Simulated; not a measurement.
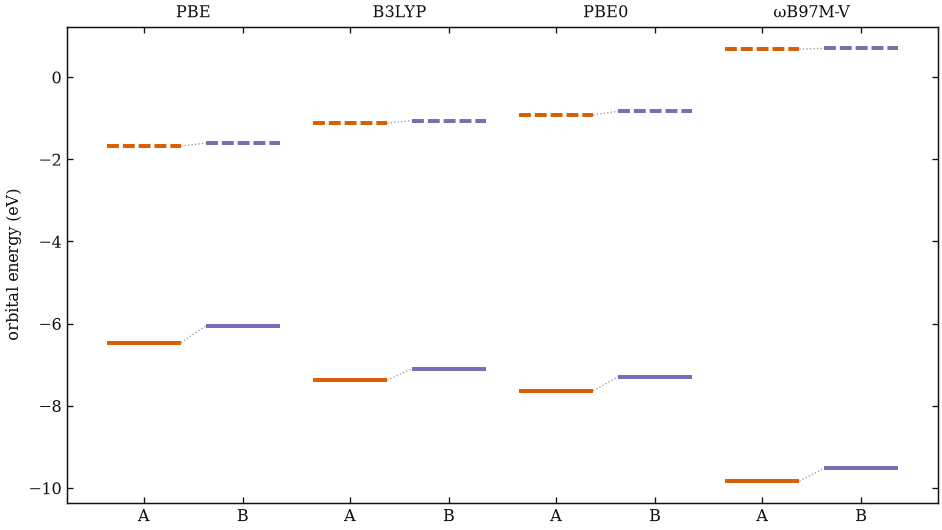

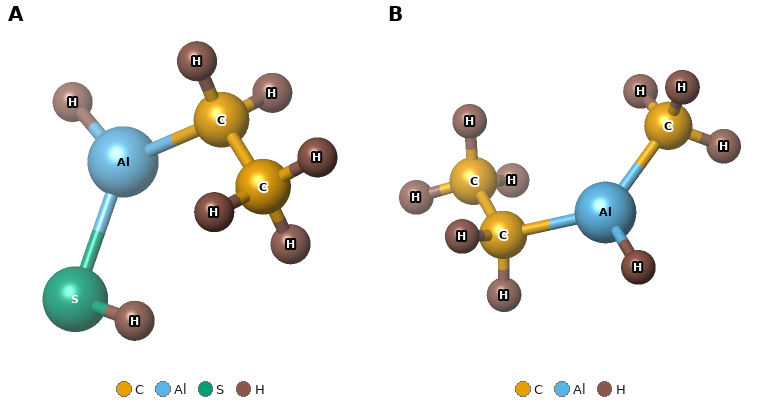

One change: A, C₂H₇AlS (SMILES C[CH2][AlH][SH]), becomes B, C₃H₉Al (SMILES C[CH2][AlH][CH3]). SH on Al is replaced by CH₃. HOMO (solid) and LUMO (dashed) computed in def2-TZVPP at PBE0-D4/def2-TZVP geometries, both minima by their frequencies, gas phase. Empty levels above zero depend strongly on the basis.

Question: What does the change do to HOMO and LUMO?

Answer: PBE: the HOMO rises by 0.41 eV, the LUMO rises by 0.07 eV, and the separation goes from 4.79 to 4.45 eV. B3LYP: the HOMO rises by 0.28 eV, the LUMO rises by 0.06 eV, and the separation goes from 6.26 to 6.04 eV. PBE0: the HOMO rises by 0.34 eV, the LUMO rises by 0.10 eV, and the separation goes from 6.72 to 6.47 eV. ωB97M-V: the HOMO rises by 0.31 eV, the LUMO rises by 0.02 eV, and the separation goes from 10.52 to 10.22 eV.

Question: Do the functionals agree on the effect?

Answer: They agree on the direction for both levels; the HOMO shift lies between 0.28 and 0.41 eV and the LUMO shift between 0.02 and 0.10 eV, while the separations themselves differ by up to 5.8 eV between functionals.

Known limits of this run: one conformer of each flexible molecule.
